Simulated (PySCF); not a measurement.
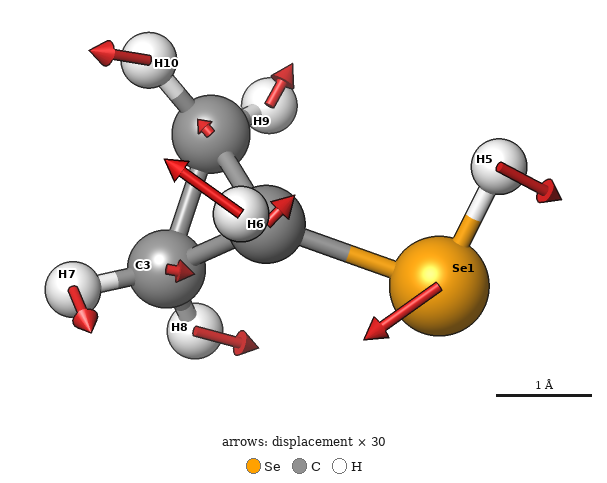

A relaxation of C$_{3}$H$_{6}$Se. The starting structure is drawn; red arrows show the displacements, 30 times their true length. The two geometries are superimposed by the best rigid fit.

A ball-and-stick model, seen at a tilt.

The start comes from GFN2-xTB.

Method: PySCF 2.14.0, density-fitted response routines, PBE0-D3(BJ)/def2-SVP geometry optimisation, gas phase. 

Question: What did the optimiser do to the structure, and how much energy did it gain?

Answer: The largest moves after the best rigid fit, 0.034 Å, are those of Se and H atoms. Largest moves by element: H 0.034 Å, Se 0.033 Å, C 0.015 Å. Among the contacts that change: C–Se 1.948 → 1.923 Å, H–Se 1.449 → 1.473 Å, C–H 1.080 → 1.093 Å. The energy falls by 3.10 kJ/mol in 3 geometry steps. Largest force component: 0.7 eV/Å at the start, 0.016 eV/Å at the end. The run took roughly 14 core-seconds on a shared host.
